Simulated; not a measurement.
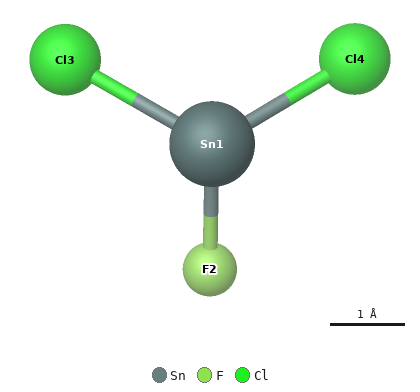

Fig. 1: The structure (ball-and-stick view, seen on its broad side; atoms are numbered from 1 in the order of the input). Sticks mark near contacts. Bond lengths as drawn: Cl–Sn 2.39 Å and F–Sn 1.95 Å.

Single-point calculation, with input and output: SnCl2F

System: SnCl2F, multiplicity 2.
Method: wB97M-V/def2-SVP, UKS, core potentials def2-SVP.

The geometry was optimised with B3LYP/def2-SVP.

### Input file
```yaml
crystal:
  periodic: [false, false, false]
  atoms:
    - {symbol: Sn, position_ang: [0.027101, -0.059133, 0.130585]}
    - {symbol: F, position_ang: [1.533271, -1.090830, -0.561186]}
    - {symbol: Cl, position_ang: [-1.884720, -0.823596, -1.079954]}
    - {symbol: Cl, position_ang: [0.510248, 2.218459, -0.402345]}
basis:
  gaussian: {orbitals: def2-SVP}
magnetization: {spin_polarized: true, initial_magnetization: 1}
hamiltonian: {xc: {name: wB97M-V}}
```

Run on 1 thread of Intel Xeon @ 2.50GHz (Skylake/Cascade Lake), 128 GiB of memory available, shared host.

Command:
```bash
dft run run.yaml --threads 1 --pin off --max-ram 3480MiB --events-out events.jsonl --progress --plain --runs-dir runs
```

### Output
```
Functional definition: wB97M-V
  name "wB97M-V"
  parameter omega = 0.3/bohr
  parameter cx = 0.15
  parameter cx01 = 1.007
  parameter cx10 = 0.259
  parameter css00 = 0.443
  parameter css04 = -1.437
  parameter css10 = -4.535
  parameter css20 = -3.390
  parameter css43 = 4.278
  parameter cos00 = 1.000
  parameter cos10 = 1.358
  parameter cos20 = 2.924
  parameter cos21 = -8.812
  parameter cos60 = -1.390
  parameter cos61 = 9.142
  parameter b = 6.0
  parameter c = 0.01
  gx(w, u) = 1 - cx + cx01*u + cx10*w
  gss(w, u) = css00 + css04*u^4 + css10*w + css20*w^2 + css43*w^4*u^3
  gos(w, u) = cos00 + cos10*w + (cos20 + cos21*u)*w^2 + (cos60 + cos61*u)*w^6
  exchange = spin_sum(e_x_unif_sr(omega)*gx(b97_w, b97_u_x)) + cx*exact_x_sr(omega) + exact_x_lr(omega)
  correlation = spin_sum(e_c_pw_mod_same_spin*gss(b97_w, b97_u_same))
      + integral(e_c_pw_mod_opposite_spin*gos(b97_w_opposite, b97_u_opposite)) + vv10(b, c)
784 factors; integrals over basis functions are off by at most 2.3e-4 eV
168 factors; integrals over basis functions are off by at most 1.0e-5 eV
mean field evaluation 1: about -33579.5477 eV, gradient 2.7e1 eV
mean field evaluation 2: about -33578.0296 eV, gradient 3.9e1 eV
mean field evaluation 4: about -33582.8200 eV, gradient 1.1e0 eV
mean field evaluation 8: about -33582.8780 eV, gradient 5.2e-2 eV
mean field evaluation 16: about -33582.8781 eV, gradient 3.4e-4 eV
mean field -33582.87809099 eV, -1234.1480065516 hartree, gradient 4.5e-5 eV, S^2 0.756088; 0 other end points of the search recorded, 0 dependent functions left out
reference -33582.87812821 eV, -1234.1480079195 hartree; 33, 32 occupied and 43, 44 virtual orbitals, 784 factors
Total energy: -33582.87812821 eV, -1234.1480079195 hartree
```

### Key numbers

| quantity | value |
| --- | --- |
| outcome | converged |
| total energy | −1234.148008 hartree |
| basis functions | 76 |
| ⟨S²⟩ | 0.756 |
| SCF solution under orbital rotations | stable |
| wall time | 17 s |
| peak memory | 0.39 GiB |
